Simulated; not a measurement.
**Run report: C2H5B (charge +1), geometry relaxation**

The run: geometry relaxation of C2H5B, charge +1, multiplicity 2. Method and program: B3LYP/def2-SVP, UKS.

The geometry comes from this level: PBE0-D4/def2-TZVP. Figures and captions count atoms from 1; the log counts them from 0 in places.

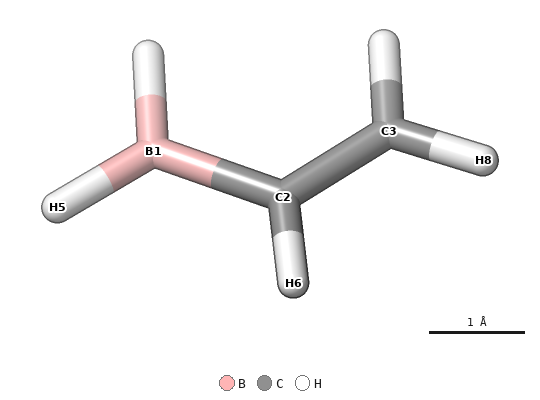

Figure 1. The input geometry (stick view, seen at a tilt; atoms are numbered from 1 in the order of the input). Bond lengths as drawn: B–C 1.53 Å, B–H 1.20 Å, C–C 1.34 Å and C–H 1.09 Å.

## The input
```yaml
crystal:
  periodic: [false, false, false]
  atoms:
    - symbol: B
      position_ang: [-0.619200, 0.876300, -0.693900]
    - symbol: C
      position_ang: [0.322000, 0.273500, 0.357500]
    - symbol: C
      position_ang: [0.459500, -1.054300, 0.465500]
    - symbol: H
      position_ang: [-1.226400, 0.135900, -1.414800]
    - symbol: H
      position_ang: [-0.762800, 2.058300, -0.813400]
    - symbol: H
      position_ang: [0.897400, 0.899500, 1.037300]
    - symbol: H
      position_ang: [-0.092700, -1.722500, -0.189400]
    - symbol: H
      position_ang: [1.114300, -1.523800, 1.195500]
basis:
  gaussian:
    orbitals: def2-SVP
relax: {}
total_charge: 1
magnetization:
  spin_polarized: true
  initial_magnetization: 1
hamiltonian:
  xc: {name: B3LYP}
```

Launched with:
```bash
dft run in.yaml --threads 1 --pin off --max-ram 3480MiB --events-out events.jsonl --progress --plain --runs-dir runs
```

## Log
```
The last accepted step is kept in runs//last_step.txt (removed where the run ends without a failure and the disk answers)
Functional definition: B3LYP
  name "B3LYP"
  parameter a0 = 0.2
  parameter ax = 0.72
  parameter ac = 0.81
  exchange = (1 - a0 - ax)*slater_x + ax*b88_x + a0*exact_x
  correlation = (1 - ac)*vwn_rpa_c + ac*lyp_c
771 factors; integrals over basis functions are off by at most 3.5e-4 eV
mean field evaluation 1: about -2806.4520 eV, gradient 4.3e1 eV
mean field evaluation 2: about -2763.1383 eV, gradient 8.4e1 eV
mean field evaluation 4: about -2815.8989 eV, gradient 1.6e1 eV
mean field evaluation 8: about -2817.7038 eV, gradient 1.6e-1 eV
mean field evaluation 16: about -2817.7237 eV, gradient 2.3e-3 eV
mean field evaluation 32: about -2817.7316 eV, gradient 2.2e-5 eV
mean field -2817.73161112 eV, -103.5497267816 hartree, gradient 3.1e-6 eV, S^2 0.754029; 5 other end points of the search recorded, 0 dependent functions left out
the calculation of the forces begins
reference -2817.73182102 eV, -103.5497344952 hartree; 11, 10 occupied and 56, 57 virtual orbitals, 771 factors
relax step   1: F+E_penalty+E_count = -2817.73161112 eV  Δ(F+E_penalty+E_count) = +0.000e0 eV  max|allowed force component| = 4.279e0 eV/Å  Δτ_max = 0.0000 Å  (150 SCF iters, accepted)
these checks for a lower state are left out or cut short: starts, cluster_reference, orbital_swaps, neighbouring_geometries, increment
771 factors; integrals over basis functions are off by at most 3.8e-4 eV
mean field evaluation 64: about -2818.1093 eV, gradient 1.2e-5 eV
mean field -2818.10930762 eV, -103.5636068721 hartree, gradient 1.3e-5 eV, S^2 0.754982; 1 other end points of the search recorded, 0 dependent functions left out
[... from here on the field's lines of each further geometry are left out, up to the last ...]
relax step   2: F+E_penalty+E_count = -2818.10930762 eV  Δ(F+E_penalty+E_count) = -3.777e-1 eV  max|allowed force component| = 9.024e-1 eV/Å  Δτ_max = 0.1950 Å  (42 SCF iters, accepted)
relax step   3: F+E_penalty+E_count = -2818.27909340 eV  Δ(F+E_penalty+E_count) = -1.698e-1 eV  max|allowed force component| = 5.782e-1 eV/Å  Δτ_max = 0.1965 Å  (33 SCF iters, accepted)
relax step   4: F+E_penalty+E_count = -2818.43581763 eV  Δ(F+E_penalty+E_count) = -1.567e-1 eV  max|allowed force component| = 7.690e-1 eV/Å  Δτ_max = 0.1933 Å  (32 SCF iters, accepted)
relax step   5: F+E_penalty+E_count = -2818.63591423 eV  Δ(F+E_penalty+E_count) = -2.001e-1 eV  max|allowed force component| = 8.101e-1 eV/Å  Δτ_max = 0.1991 Å  (31 SCF iters, accepted)
relax step   6: F+E_penalty+E_count = -2818.73470894 eV  Δ(F+E_penalty+E_count) = -9.879e-2 eV  max|allowed force component| = 5.050e-1 eV/Å  Δτ_max = 0.1950 Å  (32 SCF iters, accepted)
relax step   7: F+E_penalty+E_count = -2818.78624883 eV  Δ(F+E_penalty+E_count) = -5.154e-2 eV  max|allowed force component| = 3.756e-1 eV/Å  Δτ_max = 0.2000 Å  (30 SCF iters, accepted)
relax step   8: F+E_penalty+E_count = -2818.79618798 eV  Δ(F+E_penalty+E_count) = -9.939e-3 eV  max|allowed force component| = 6.153e-1 eV/Å  Δτ_max = 0.1999 Å  (31 SCF iters, accepted)
relax step   9: F+E_penalty+E_count = -2818.80966508 eV  Δ(F+E_penalty+E_count) = -1.348e-2 eV  max|allowed force component| = 2.131e-1 eV/Å  Δτ_max = 0.0593 Å  (31 SCF iters, accepted)
relax step  10: F+E_penalty+E_count = -2818.81084318 eV  Δ(F+E_penalty+E_count) = -1.178e-3 eV  max|allowed force component| = 1.039e-1 eV/Å  Δτ_max = 0.0133 Å  (31 SCF iters, accepted)
relax step  11: F+E_penalty+E_count = -2818.81074574 eV  Δ(F+E_penalty+E_count) = +9.744e-5 eV  max|allowed force component| = 1.477e-1 eV/Å  Δτ_max = 0.0347 Å  (31 SCF iters, rejected (line search))
relax step  12: F+E_penalty+E_count = -2818.81288719 eV  Δ(F+E_penalty+E_count) = -2.044e-3 eV  max|allowed force component| = 3.465e-2 eV/Å  Δτ_max = 0.0168 Å  (31 SCF iters, accepted)
relax step  13: F+E_penalty+E_count = -2818.81306037 eV  Δ(F+E_penalty+E_count) = -1.732e-4 eV  max|allowed force component| = 1.831e-2 eV/Å  Δτ_max = 0.0085 Å  (26 SCF iters, accepted)
the calculation of the forces begins
reference -2818.81331270 eV, -103.5894785816 hartree; 11, 10 occupied and 56, 57 virtual orbitals, 771 factors
relax step  14: F+E_penalty+E_count = -2818.81310323 eV  Δ(F+E_penalty+E_count) = -4.287e-5 eV  max|allowed force component| = 6.703e-3 eV/Å  Δτ_max = 0.0034 Å  (25 SCF iters, accepted)
771 factors; integrals over basis functions are off by at most 3.5e-4 eV
mean field evaluation 160: about -2818.8131 eV, gradient 1.7e-2 eV
```

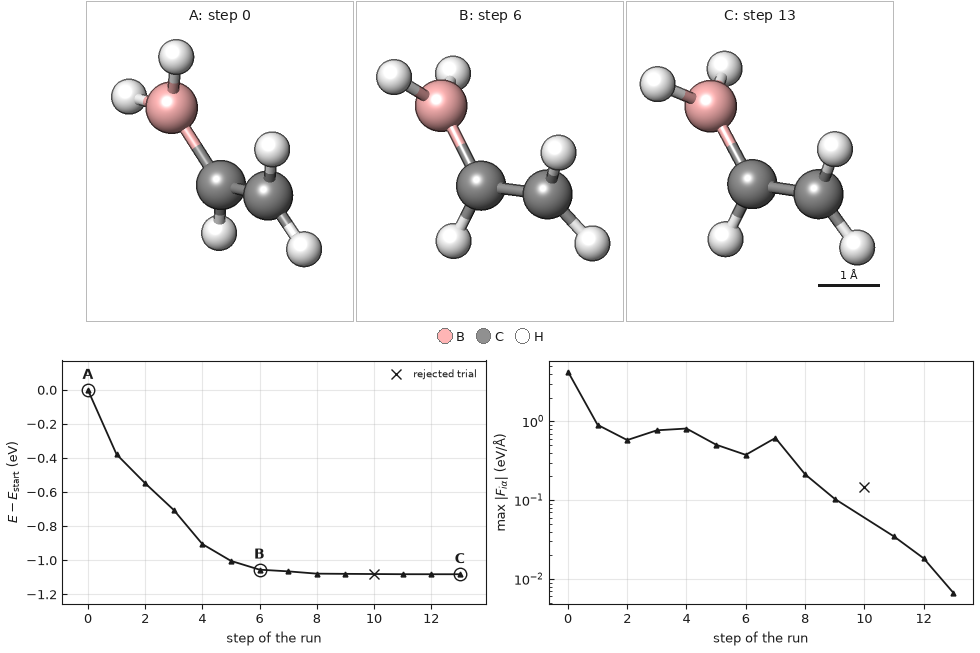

Figure 2. Frames of the relaxation (ball-and-stick view, seen at a tilt) above the curves, on which the letters mark them (the first geometry is step 0 here and step 1 in the log).

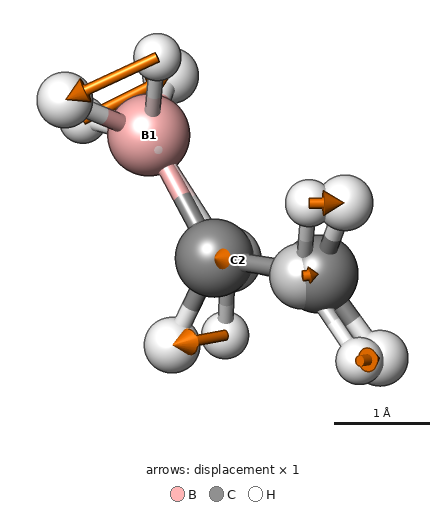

Figure 3. Start (faint) and end (solid) with the displacements as orange arrows, at true length (ball-and-stick view, seen at a tilt). The two geometries are laid on each other by the best rigid fit. The energy falls by 1.081 eV in 13 geometry steps. The largest force component goes from 4.3 to 0.0067 eV/Å. The line search rejected the trial step at point 10 (counted from 0) and went back. The largest move after the best rigid fit is that of H4, 1.08 Å. Largest moves by element: H 1.08 Å, C 0.24 Å, B 0.07 Å. Among the contacts that change: C2–C3 1.339 → 1.397 Å, B1–H4 1.199 → 1.221 Å, C2–H6 1.089 → 1.109 Å, C3–H7 1.086 → 1.099 Å. Among the angles that change: B1–C2–C3 120.5° → 128.5°, B1–C2–H6 121.7° → 114.4°, C2–B1–H4 118.7° → 114.4°. (Atoms are counted from 1 in the order of the input.)

```
mean field -2818.81310323 eV, -103.5894708837 hartree, gradient 1.8e-5 eV, S^2 0.754906; 1 other end points of the search recorded, 0 dependent functions left out
the calculation of the forces begins
reference -2818.81331270 eV, -103.5894785816 hartree; 11, 10 occupied and 56, 57 virtual orbitals, 771 factors
Total energy: -2818.81331270 eV, -103.5894785816 hartree
Atom 0 at    -0.641791     0.933317    -0.693387 Å, force    -0.001019     0.002585    -0.004006 eV/Å
Atom 1 at     0.407161     0.191321     0.131613 Å, force    -0.005550    -0.006703    -0.000039 eV/Å
Atom 2 at     0.362459    -1.115624     0.622995 Å, force     0.000148    -0.001098     0.005894 eV/Å
Atom 3 at    -0.537211     0.778175    -1.899894 Å, force     0.000226     0.000592    -0.000611 eV/Å
Atom 4 at    -1.491884     1.661119    -0.250622 Å, force     0.002515    -0.000321     0.002003 eV/Å
Atom 5 at     1.313213     0.787158     0.362217 Å, force     0.001815     0.003262     0.000259 eV/Å
Atom 6 at    -0.269502    -1.888742     0.164901 Å, force     0.002199     0.001095    -0.000396 eV/Å
Atom 7 at     0.949655    -1.403824     1.506478 Å, force    -0.000332     0.000587    -0.003105 eV/Å
Dipole moment:     0.093803    -0.087877     0.067896 e Å
```

## Trajectory as extended XYZ (Å, eV, eV/Å), 14 frames, from step=1 to step=14
```
8
Properties=species:S:1:pos:R:3:forces:R:3 step=1 energy=-2817.73161
B    -0.6192    0.8763   -0.6939   -1.1710   1.0666  -1.3944
C     0.3220    0.2735    0.3575    0.2508   3.4360   0.7537
C     0.4595   -1.0543    0.4655    0.3149  -4.2789   0.7509
H    -1.2264    0.1359   -1.4148    0.1516  -0.1038  -0.3019
H    -0.7628    2.0583   -0.8134   -0.1913   0.1133   0.2085
H     0.8974    0.8995    1.0373    0.4973   0.2862   0.0115
H    -0.0927   -1.7225   -0.1894   -0.2036  -0.3325  -0.2679
H     1.1143   -1.5238    1.1955    0.3513  -0.1869   0.2395
8
Properties=species:S:1:pos:R:3:forces:R:3 step=2 energy=-2818.10931
B    -0.6434    0.9175   -0.7229   -0.2943   0.1667   0.2886
C     0.2714    0.2817    0.4029    0.3194   0.9024  -0.2198
C     0.3884   -1.1074    0.5625    0.8345  -0.8433   0.0376
H    -1.1145    0.1791   -1.5685    0.3495   0.1634  -0.1494
H    -0.8874    2.1010   -0.7307   -0.2110  -0.1313   0.0697
H     1.0183    0.9230    0.9369   -0.2498  -0.3989  -0.3475
H    -0.1157   -1.7907   -0.1328   -0.3061  -0.0150   0.1572
H     1.1748   -1.5614    1.1969   -0.4422   0.1560   0.1636
8
Properties=species:S:1:pos:R:3:forces:R:3 step=3 energy=-2818.27909
B    -0.6926    0.9353   -0.6996    0.3591   0.1139   0.1005
C     0.3108    0.2823    0.3580    0.1140  -0.1620  -0.5412
C     0.4383   -1.1240    0.5352   -0.2636  -0.2984   0.5782
H    -0.9754    0.2390   -1.6937    0.3008   0.4014   0.4224
H    -1.0276    2.1029   -0.6296   -0.2826  -0.4558   0.0935
H     1.0912    0.9230    0.8443   -0.2459  -0.3188  -0.4512
H    -0.1906   -1.8362   -0.0465    0.3829   0.3768   0.1196
H     1.1380   -1.5794    1.2763   -0.3646   0.3430  -0.3218
8
Properties=species:S:1:pos:R:3:forces:R:3 step=4 energy=-2818.43582
B    -0.6694    0.9542   -0.7110    0.2247  -0.0263   0.3009
C     0.3624    0.2757    0.2978   -0.4394  -0.4925  -0.3105
C     0.3935   -1.1259    0.5883    0.1906   0.1886  -0.2972
H    -0.8786    0.2987   -1.7576    0.2685   0.5256   0.4740
H    -1.1827    2.0612   -0.5221    0.0891  -0.7690  -0.0475
H     1.1763    0.8976    0.7393   -0.0905  -0.2375  -0.3739
H    -0.1950   -1.8478   -0.0302    0.2578   0.4612   0.3804
H     1.0856   -1.5709    1.3399   -0.5007   0.3499  -0.1263
8
Properties=species:S:1:pos:R:3:forces:R:3 step=5 energy=-2818.63591
B    -0.6699    0.9342   -0.6977    0.2343   0.2877   0.4374
C     0.3930    0.2609    0.2473   -0.3028  -0.8101  -0.3555
C     0.3734   -1.1156    0.6070    0.3147   0.6034  -0.2743
H    -0.7980    0.4122   -1.8026    0.1428   0.1877   0.2097
H    -1.2835    1.9480   -0.3930    0.0832  -0.5296  -0.0803
H     1.2746    0.8644    0.5697   -0.2084  -0.1580  -0.1310
H    -0.1495   -1.8423   -0.0506    0.0840   0.2166   0.3521
H     0.9520   -1.5190    1.4642   -0.3478   0.2023  -0.1581
8
Properties=species:S:1:pos:R:3:forces:R:3 step=6 energy=-2818.73471
B    -0.6353    0.9409   -0.7040   -0.1866   0.0692   0.4582
C     0.4457    0.2330    0.1593   -0.0630  -0.2781   0.2118
C     0.3875   -1.1057    0.5909   -0.0089   0.3549   0.0965
H    -0.7374    0.5113   -1.8372    0.0928   0.1661  -0.0819
H    -1.3754    1.8222   -0.2756    0.3466  -0.4373  -0.1956
H     1.3200    0.8434    0.4836   -0.0956  -0.1225  -0.1561
H    -0.1621   -1.8444   -0.0182    0.1053  -0.0042   0.1721
H     0.8491   -1.4578    1.5456   -0.1905   0.2519  -0.5050
8
Properties=species:S:1:pos:R:3:forces:R:3 step=7 energy=-2818.78625
B    -0.6467    0.9311   -0.6933    0.1238  -0.0640  -0.1842
C     0.4348    0.2023    0.1324    0.0473   0.0744   0.0298
C     0.3639   -1.1037    0.6135    0.2235  -0.0977   0.1977
H    -0.6489    0.6802   -1.8974    0.0254   0.0807   0.2733
H    -1.4228    1.7210   -0.2160    0.0333  -0.0769  -0.0287
H     1.3417    0.8149    0.3752   -0.2989  -0.2106  -0.0137
H    -0.1613   -1.8954    0.0528   -0.0485   0.1076   0.1013
H     0.8314   -1.4076    1.5770   -0.1059   0.1864  -0.3756
8
Properties=species:S:1:pos:R:3:forces:R:3 step=8 energy=-2818.79619
B    -0.6308    0.9208   -0.7194    0.2382  -0.1303   0.3675
C     0.4249    0.2047    0.1415   -0.1592   0.6153  -0.3342
C     0.3616   -1.0991    0.6192   -0.0883  -0.5607   0.1480
H    -0.5598    0.7426   -1.9212    0.0057   0.0359  -0.0424
H    -1.4756    1.6323   -0.2395   -0.0678   0.0415  -0.0787
H     1.3136    0.8006    0.4250    0.0329   0.0198  -0.1122
H    -0.3166   -1.8377    0.1648    0.1344  -0.0223   0.0555
H     0.9748   -1.4213    1.4740   -0.0961   0.0007  -0.0035
8
Properties=species:S:1:pos:R:3:forces:R:3 step=9 energy=-2818.80967
B    -0.6372    0.9217   -0.7072    0.0481   0.0829   0.1020
C     0.4209    0.2026    0.1303   -0.0190  -0.2131  -0.0017
C     0.3640   -1.1105    0.6212   -0.0560   0.0682  -0.0066
H    -0.5567    0.7685   -1.9143   -0.0135   0.0009   0.0167
H    -1.4780    1.6437   -0.2299   -0.0036  -0.0290  -0.0671
H     1.3224    0.7992    0.3764   -0.0229  -0.0078  -0.0098
H    -0.2778   -1.8740    0.1523    0.0999   0.0648   0.0539
H     0.9346   -1.4083    1.5156   -0.0330   0.0330  -0.0875
8
Properties=species:S:1:pos:R:3:forces:R:3 step=10 energy=-2818.81084
B    -0.6312    0.9327   -0.7037   -0.0480  -0.0433   0.0238
C     0.4197    0.1980    0.1269   -0.0355  -0.1007   0.0614
C     0.3539   -1.1083    0.6282    0.1039   0.0352  -0.0996
H    -0.5570    0.7750   -1.9111    0.0164   0.0235   0.0165
H    -1.4857    1.6407   -0.2336    0.0212   0.0222  -0.0320
H     1.3252    0.7903    0.3695   -0.0093  -0.0168  -0.0022
H    -0.2671   -1.8820    0.1527   -0.0022   0.0509   0.0475
H     0.9343   -1.4035    1.5154   -0.0466   0.0290  -0.0154
8
Properties=species:S:1:pos:R:3:forces:R:3 step=11 energy=-2818.81075 accepted=F
B    -0.6387    0.9380   -0.6931    0.0483  -0.1316  -0.0314
C     0.4160    0.1989    0.1301   -0.0871  -0.0534   0.1477
C     0.3593   -1.1109    0.6216    0.0760   0.0734  -0.0916
H    -0.5502    0.7443   -1.8963   -0.0024   0.0540   0.0055
H    -1.4851    1.6661   -0.2498   -0.0233   0.0422   0.0048
H     1.3144    0.7971    0.3806    0.0380  -0.0153  -0.0423
H    -0.2712   -1.8773    0.1508   -0.0150  -0.0044   0.0136
H     0.9476   -1.4133    1.5005   -0.0345   0.0352  -0.0062
8
Properties=species:S:1:pos:R:3:forces:R:3 step=12 energy=-2818.81289
B    -0.6393    0.9308   -0.6959    0.0173  -0.0014  -0.0161
C     0.4135    0.1935    0.1295   -0.0249  -0.0278   0.0115
C     0.3615   -1.1130    0.6232    0.0109   0.0346  -0.0193
H    -0.5443    0.7782   -1.9037    0.0031   0.0002   0.0164
H    -1.4903    1.6522   -0.2449   -0.0077   0.0108   0.0024
H     1.3189    0.7881    0.3650    0.0007   0.0046  -0.0044
H    -0.2695   -1.8836    0.1616   -0.0173  -0.0206  -0.0107
H     0.9415   -1.4034    1.5096    0.0177  -0.0004   0.0203
8
Properties=species:S:1:pos:R:3:forces:R:3 step=13 energy=-2818.81306
B    -0.6414    0.9323   -0.6935    0.0115   0.0047  -0.0066
C     0.4095    0.1926    0.1316   -0.0183  -0.0135   0.0014
C     0.3622   -1.1145    0.6227    0.0053   0.0073   0.0010
H    -0.5391    0.7762   -1.9002    0.0001  -0.0001   0.0025
H    -1.4918    1.6589   -0.2499   -0.0026   0.0021   0.0036
H     1.3153    0.7878    0.3638    0.0038   0.0060  -0.0019
H    -0.2704   -1.8859    0.1633   -0.0037  -0.0073  -0.0034
H     0.9478   -1.4045    1.5064    0.0040   0.0008   0.0034
8
Properties=species:S:1:pos:R:3:forces:R:3 step=14 energy=-2818.81310
B    -0.6418    0.9333   -0.6934   -0.0010   0.0026  -0.0040
C     0.4072    0.1913    0.1316   -0.0056  -0.0067   0.0000
C     0.3625   -1.1156    0.6230    0.0001  -0.0011   0.0059
H    -0.5372    0.7782   -1.8999    0.0002   0.0006  -0.0006
H    -1.4919    1.6611   -0.2506    0.0025  -0.0003   0.0020
H     1.3132    0.7872    0.3622    0.0018   0.0033   0.0003
H    -0.2695   -1.8887    0.1649    0.0022   0.0011  -0.0004
H     0.9497   -1.4038    1.5065   -0.0003   0.0006  -0.0031
```

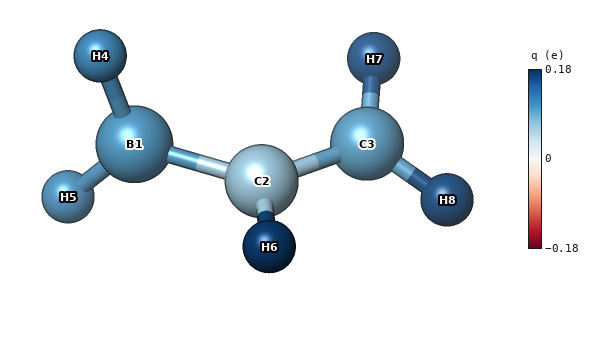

Figure 4. Mulliken charges, as the colour of each atom (ball-and-stick view, seen at a tilt; atoms are numbered from 1 in the order of the input). By element: B +0.11, C +0.07 to +0.10 and H +0.11 to +0.17 e.

## Results in brief

- outcome: converged
- total energy: −103.589479 hartree
- basis functions: 67
- largest force: 0.009 eV/Å
- ⟨S²⟩: 0.755
- SCF solution under orbital rotations: stable
- hardware: 1 thread of Arm Neoverse V2, 24 GiB of memory available, shared host
- wall time: 35 s
- peak memory: 0.14 GiB
